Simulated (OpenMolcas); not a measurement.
**SiNH3 (SMILES N[SiH]): a chain of runs**

Wanted: a single-point energy (UHF/STO-3G), then a single-point energy (CASSCF(2,2)/STO-3G), then the energy (CASPT2(2,2)/STO-3G), then the energy (SC-NEVPT2(2,2)/STO-3G), then a single-point energy (MRCI(2,2)/STO-3G) of SiNH3. 

Program for the calculation: OpenMolcas 26.06.

3 further runs of the same task are left out: 1 that didn't finish, 2 set aside as unsound or not needed.

**1. The molecule**

SiNH3: 5 atoms, total charge 0, spin state singlet. SMILES: `N[SiH]`. The Si2–H5 distance was set to 3.734 Å, away from the relaxed value. At this shape a bond of the SMILES string is far longer than usual.

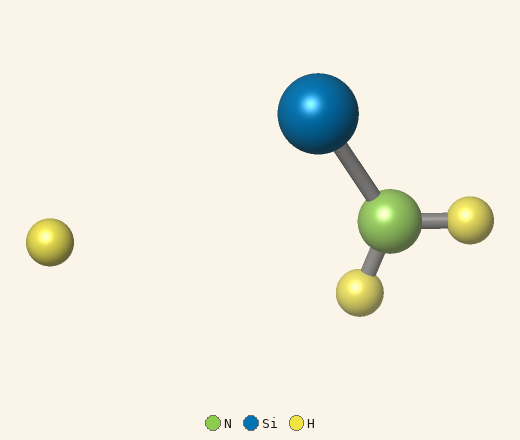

The structure, seen from a chosen angle (nitrogen green, silicon blue, hydrogen yellow).

**2. The energy at UHF/STO-3G (run 1)**

Contents of step1.input:

```
&GATEWAY
 BasLib=$CurrDir
 Coord
 5
 angstrom
 N       -1.960977      -0.655778       1.613804
 Si      -1.656847       1.008512       1.880594
 H       -1.473227      -1.254048       0.961664
 H       -2.671807      -1.164078       2.111584
 H        1.113660       1.319360      -0.604190
 Basis=STO-3G
 Group=NoSym

&SEWARD

&SCF
 UHF
 Scramble=0.25
 PrOrbitals=1 1
```

The basis set STO-3G is read from a file made from the Basis Set Exchange's data (not shown).

On the command line:

```bash
export MOLCAS_MEM=1860
pymolcas step1.input > step1.log
```

The program printed, shortened:

```text
--- Start Module: gateway ---
[...]
--- Stop Module: gateway /rc=_RC_ALL_IS_WELL_ ---
--- Start Module: seward ---
[...]
      Basis functions           17
--- Stop Module: seward /rc=_RC_ALL_IS_WELL_ ---
--- Start Module: scf ---
[...]
       Convergence after  16 Iterations
[...]
::    Total SCF energy                               -340.9028917888
[...]
      Total spin, S                                     0.6190223767
[...]
      Total electronic charge=   24.000000
      Total            charge=   -0.000000
[...]
      Dipole Moment (debye):
      Origin of the operator (angstrom)=   -1.7081    0.3983    1.7265
                   X= -1.2314E-01               Y= -5.6573E-01               Z= -6.7109E-02           Total=  5.8285E-01
      Quadrupole Moment (debye*angstrom):
[...]
--- Stop Module: scf /rc=_RC_ALL_IS_WELL_ ---
[...]
```

Run time: 1.8 s. Hardware: 1 thread of Intel Xeon Platinum 8488C (Sapphire Rapids), shared host; peak memory 0.37 GiB.

**3. The energy at CASSCF(2,2)/STO-3G (run 2)**

Contents of step2.input:

```
&GATEWAY
BasLib=$CurrDir
Coord
5
angstrom
N       -1.960977      -0.655778       1.613804
Si      -1.656847       1.008512       1.880594
H       -1.473227      -1.254048       0.961664
H       -2.671807      -1.164078       2.111584
H        1.113660       1.319360      -0.604190
Basis=STO-3G
Group=NoSym
&SEWARD
&RASSCF
FileOrb=$CurrDir/step1.UnaOrb
Spin=1
Nactel=2 0 0
Inactive=11
Ras2=2
OrbListing=Nothing
```

The basis set STO-3G is read from a file made from the Basis Set Exchange's data (not shown).

On the command line:

```bash
export MOLCAS_MEM=1860
pymolcas step2.input > step2.log
```

The program printed, shortened:

```text
--- Start Module: gateway ---
[...]
--- Stop Module: gateway /rc=_RC_ALL_IS_WELL_ ---
--- Start Module: seward ---
[...]
      Basis functions           17
--- Stop Module: seward /rc=_RC_ALL_IS_WELL_ ---
--- Start Module: rasscf ---
[...]
      Number of active orbitals                  2
[...]
      Spin quantum number                      0.0
[...]
      Active orbitals                            2
[...]
      Number of CSFs                             3
[...]
      Number of root(s) required                 1
[...]
      Convergence after  7 iterations
[...]
      printout of CI-coefficients larger than  0.05 for root  1
      energy=    -340.902403
      conf/sym  11     Coeff  Weight
             1  20  -0.73966 0.54710
             3  02   0.67298 0.45290
      Natural orbitals and occupation numbers for root  1
      sym 1:   1.094196   0.905804
      ************************************************************************************************************************
      *                                                    Final results                                                     *
[...]
::    RASSCF root number  1 Total energy:   -340.90240300
[...]
      Total electronic charge=   24.000000
      Total            charge=   -0.000000
[...]
      Dipole Moment (debye):
      Origin of the operator (angstrom)=   -1.7081    0.3983    1.7265
                   X= -1.2988E-01               Y= -5.5111E-01               Z= -5.5960E-02           Total=  5.6897E-01
      Quadrupole Moment (debye*angstrom):
[...]
--- Stop Module: rasscf /rc=_RC_ALL_IS_WELL_ ---
[...]
```

Wall time 1.6 s (1 thread of Intel Xeon Platinum 8488C (Sapphire Rapids), shared host); peak memory 0.37 GiB.

**4. The energy at CASPT2(2,2)/STO-3G (run 3)**

Contents of step3.inp:

```
>>> EXPORT MOLCAS_PRINT=2

&GATEWAY
  BASLIB=$CurrDir
  COORD
  5
  angstrom
  N       -1.960977      -0.655778       1.613804
  Si      -1.656847       1.008512       1.880594
  H       -1.473227      -1.254048       0.961664
  H       -2.671807      -1.164078       2.111584
  H        1.113660       1.319360      -0.604190
  BASIS=STO-3G
  GROUP=NoSym

&SEWARD

&RASSCF
  FILEORB=$CurrDir/step2.RasOrb
  SPIN=1
  NACTEL=2 0 0
  INACTIVE=11
  RAS2=2
  ORBLISTING=Nothing

&CASPT2
  IMAGINARY=0.1
  FROZEN=6
```

The basis set STO-3G is read from a file made from the Basis Set Exchange's data (not shown).

On the command line:

```bash
export MOLCAS_MEM=1860
pymolcas step3.inp > step3.log
```

The program printed, shortened:

```text
--- Start Module: gateway ---
[...]
--- Stop Module: gateway /rc=_RC_ALL_IS_WELL_ ---
[...]
      Basis functions           17
[...]
--- Start Module: rasscf ---
[...]
      Number of active orbitals                  2
[...]
      Spin quantum number                      0.0
[...]
      Active orbitals                            2
[...]
      Number of CSFs                             3
[...]
      Number of root(s) required                 1
[...]
      Convergence after  4 iterations
[...]
      printout of CI-coefficients larger than  0.05 for root  1
      energy=    -340.902403
      conf/sym  11     Coeff  Weight
             1  20  -0.73966 0.54710
             3  02   0.67298 0.45290
      Natural orbitals and occupation numbers for root  1
      sym 1:   1.094196   0.905804
      ************************************************************************************************************************
      *                                                    Final results                                                     *
[...]
::    RASSCF root number  1 Total energy:   -340.90240300
[...]
      Total electronic charge=   24.000000
      Total            charge=   -0.000000
[...]
      Dipole Moment (debye):
      Origin of the operator (angstrom)=   -1.7081    0.3983    1.7265
                   X= -1.2989E-01               Y= -5.5111E-01               Z= -5.5958E-02           Total=  5.6897E-01
      Quadrupole Moment (debye*angstrom):
[...]
--- Stop Module: rasscf /rc=_RC_ALL_IS_WELL_ ---
--- Start Module: caspt2 ---
[...]
 ###    WARNING: User changed nr of frozen orbitals.                         ###
 ###############################################################################
[...]
      E2 (Variational):          -0.0690961435
      Total energy:            -340.9714991432
[...]
      Reference weight:           0.96760
[...]
::    CASPT2 Root  1     Total energy:   -340.97149914
[...]
--- Stop Module: caspt2 /rc=_RC_ALL_IS_WELL_ ---
[...]
```

It took 1.6 s on 1 thread of Intel Xeon Platinum 8488C (Sapphire Rapids), shared host; peak memory 0.37 GiB.

**5. The energy at SC-NEVPT2(2,2)/STO-3G (run 4)**

Contents of step4.input:

```
* H3NSi NEVPT2
>>> EXPORT MOLCAS_PRINT=2

&GATEWAY
 BASLIB = $CurrDir
 COORD
 5
 angstrom
 N       -1.960977      -0.655778       1.613804
 Si      -1.656847       1.008512       1.880594
 H       -1.473227      -1.254048       0.961664
 H       -2.671807      -1.164078       2.111584
 H        1.113660       1.319360      -0.604190
 BASIS = STO-3G
 GROUP = NoSym

&SEWARD

&RASSCF
 FILEORB = $CurrDir/step2.RasOrb
 SPIN = 1
 NACTEL = 2 0 0
 INACTIVE = 11
 RAS2 = 2
 ORBLISTING = Nothing

&CASPT2
 SC-NEVPT2
 FROZEN = 6
```

The basis set STO-3G is read from a file made from the Basis Set Exchange's data (not shown).

On the command line:

```bash
export MOLCAS_MEM=1860
pymolcas step4.input > step4.log
```

The program printed, shortened:

```text
--- Start Module: gateway ---
[...]
--- Stop Module: gateway /rc=_RC_ALL_IS_WELL_ ---
[...]
      Basis functions           17
[...]
--- Start Module: rasscf ---
[...]
      Number of active orbitals                  2
[...]
      Spin quantum number                      0.0
[...]
      Active orbitals                            2
[...]
      Number of CSFs                             3
[...]
      Number of root(s) required                 1
[...]
      Convergence after  4 iterations
[...]
      printout of CI-coefficients larger than  0.05 for root  1
      energy=    -340.902403
      conf/sym  11     Coeff  Weight
             1  20  -0.73966 0.54710
             3  02   0.67298 0.45290
      Natural orbitals and occupation numbers for root  1
      sym 1:   1.094196   0.905804
      ************************************************************************************************************************
      *                                                    Final results                                                     *
[...]
::    RASSCF root number  1 Total energy:   -340.90240300
[...]
      Total electronic charge=   24.000000
      Total            charge=   -0.000000
[...]
      Dipole Moment (debye):
      Origin of the operator (angstrom)=   -1.7081    0.3983    1.7265
                   X= -1.2989E-01               Y= -5.5111E-01               Z= -5.5958E-02           Total=  5.6897E-01
      Quadrupole Moment (debye*angstrom):
[...]
--- Stop Module: rasscf /rc=_RC_ALL_IS_WELL_ ---
--- Start Module: caspt2 ---
[...]
 ###    WARNING: User changed nr of frozen orbitals.                         ###
 ###############################################################################
[...]
      E2 (Variational):          -0.0691440691
[...]
      E2 (Variational):          -0.0691408034
      Total energy:            -340.9715438031
[...]
      Reference weight:           0.96723
[...]
::    SC-NEVPT2 Root  1     Total energy:   -340.97154380
[...]
--- Stop Module: caspt2 /rc=_RC_ALL_IS_WELL_ ---
[...]
```

Run time: 1.6 s. Hardware: 1 thread of Intel Xeon Platinum 8488C (Sapphire Rapids), shared host; peak memory 0.37 GiB.

**6. A single-point energy at MRCI(2,2)/STO-3G (run 5)**

Contents of step5.inp:

```
&GATEWAY
 BASLIB=$CurrDir
 COORD
 5
 angstrom
 N       -1.960977      -0.655778       1.613804
 Si      -1.656847       1.008512       1.880594
 H       -1.473227      -1.254048       0.961664
 H       -2.671807      -1.164078       2.111584
 H        1.113660       1.319360      -0.604190
 BASIS=STO-3G
 GROUP=NoSym

&SEWARD

&RASSCF
 FILEORB=$CurrDir/step2.RasOrb
 SPIN=1
 NACTEL=2 0 0
 INACTIVE=11
 RAS2=2
 ORBLISTING=Nothing

&MOTRA
 LUMORB
 FROZEN=6

&GUGA
 ELECTRONS=12
 SPIN=1
 INACTIVE=5
 ACTIVE=2
 CIALL=1

&MRCI
 SDCI
```

The basis set STO-3G is read from a file made from the Basis Set Exchange's data (not shown).

On the command line:

```bash
export MOLCAS_MEM=1860
pymolcas step5.inp > step5.log
```

The program printed, shortened:

```text
--- Start Module: gateway ---
[...]
--- Stop Module: gateway /rc=_RC_ALL_IS_WELL_ ---
[...]
      Basis functions           17
[...]
      Number of active orbitals                  2
[...]
      Spin quantum number                      0.0
[...]
      Active orbitals                            2
[...]
      Number of CSFs                             3
[...]
      Number of root(s) required                 1
[...]
      Convergence after  4 iterations
[...]
      printout of CI-coefficients larger than  0.05 for root  1
      energy=    -340.902403
      conf/sym  11     Coeff  Weight
             1  20  -0.73966 0.54710
             3  02   0.67298 0.45290
      Natural orbitals and occupation numbers for root  1
      sym 1:   1.094196   0.905804
      ************************************************************************************************************************
      *                                                    Final results                                                     *
[...]
::    RASSCF root number  1 Total energy:   -340.90240300
[...]
      Dipole Moment (debye):
      Origin of the operator (angstrom)=   -1.7081    0.3983    1.7265
                   X= -1.2989E-01               Y= -5.5111E-01               Z= -5.5958E-02           Total=  5.6897E-01
      Quadrupole Moment (debye*angstrom):
[...]
      *** WARNING: Default frozen orbitals is overwritten by user input.
      *** Default values:   3
[...]
--- Start Module: guga ---
[...]
--- Stop Module: guga /rc=_RC_ALL_IS_WELL_ ---
--- Start Module: mrci ---
[...]
       (But an ACPF correction will be computed)
       USE THE DEFAULT ACPF G-VALUE GFAC=  0.16666666666666666
[...]
                      CI ENERGY:  -340.98836565
[...]
                ACPF CORRECTION:    -0.00456189
[...]
      Total electronic charge=   24.000000
      Total            charge=   -0.000000
[...]
     ACPF CORRECTION:     -0.00456189
[...]
  CI State   1     Total energy:   -340.98836565     QDav:     -0.00553299     QACPF:     -0.00456189
[...]
--- Stop Module: mrci /rc=_RC_ALL_IS_WELL_ ---
[...]
```

It took 1.7 s on 1 thread of Intel Xeon Platinum 8488C (Sapphire Rapids), shared host; peak memory 0.37 GiB.

**7. What came out**

| quantity | value |
| --- | --- |
| run 1, UHF/STO-3G: total energy | -340.90289 Eh |
| run 1, UHF/STO-3G: dipole moment | 0.58 D |
| run 1, UHF/STO-3G: HOMO energy | -3.67 eV |
| run 1, UHF/STO-3G: LUMO energy | 7.73 eV |
| run 1, UHF/STO-3G: HOMO–LUMO gap | 11.40 eV |
| run 1, UHF/STO-3G: ⟨S²⟩ | 1.002 |
| run 2, CASSCF(2,2)/STO-3G: total energy | -340.90240 Eh |
| run 2, CASSCF(2,2)/STO-3G: dipole moment (CASSCF density) | 0.57 D |
| run 3, CASPT2(2,2)/STO-3G: total energy | -340.97150 Eh |
| run 3, CASPT2(2,2)/STO-3G: dipole moment (CASSCF density) | 0.57 D |
| run 4, SC-NEVPT2(2,2)/STO-3G: total energy | -340.97154 Eh |
| run 4, SC-NEVPT2(2,2)/STO-3G: dipole moment (CASSCF density) | 0.57 D |
| run 5, MRCI(2,2)/STO-3G: total energy | -340.98837 Eh |
| run 5, MRCI(2,2)/STO-3G: dipole moment (CASSCF density) | 0.57 D |

⟨S²⟩ (run 1, UHF/STO-3G) is 1.00 where a pure singlet has 0.00: the reference is spin-contaminated. Mulliken charges (run 1, UHF/STO-3G) run from -0.62 on N1 to +0.35 on Si2. Mulliken charges (run 3, CASPT2(2,2)/STO-3G) of the CASSCF density run from -0.62 on N1 to +0.35 on Si2. Mulliken charges (run 5, MRCI(2,2)/STO-3G) of the CASSCF density run from -0.62 on N1 to +0.35 on Si2; they depend strongly on the basis.
